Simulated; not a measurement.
# La on the Hf(0001) surface

La atoms on one face of a Hf(0001) slab of four planes, one for every nine atoms of the outermost plane. The atoms were relaxed with PBE. Deeper planes are drawn paler.

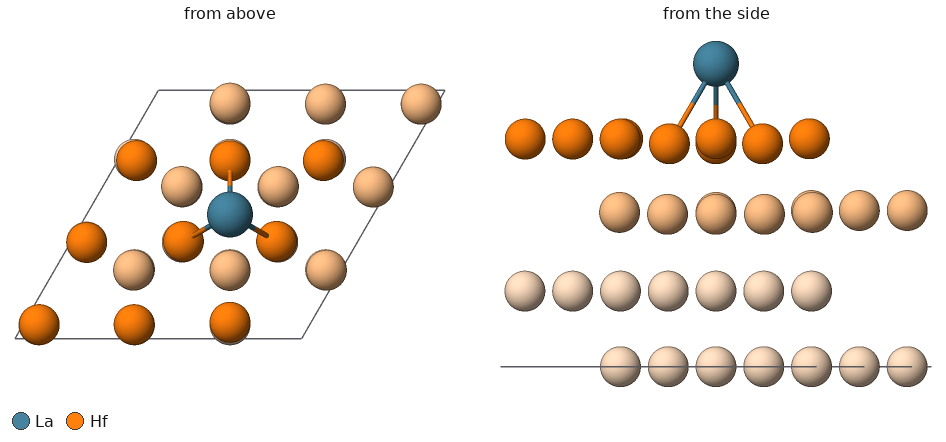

Each La sits in a hollow between three atoms, 2.57 Å above the outermost plane of Hf, with La–Hf distances of 3.23 Å. No atom of the second plane lies below it, which makes it the fcc hollow. Whether another site would be lower in energy isn't told by this run.

Cost of the run (relaxation of atoms, PBE, LaHf36, 37 atoms, k-mesh 4×4×1, cutoff 420 eV): 48 min of wall time on 4 threads of Arm Neoverse V1, shared host.
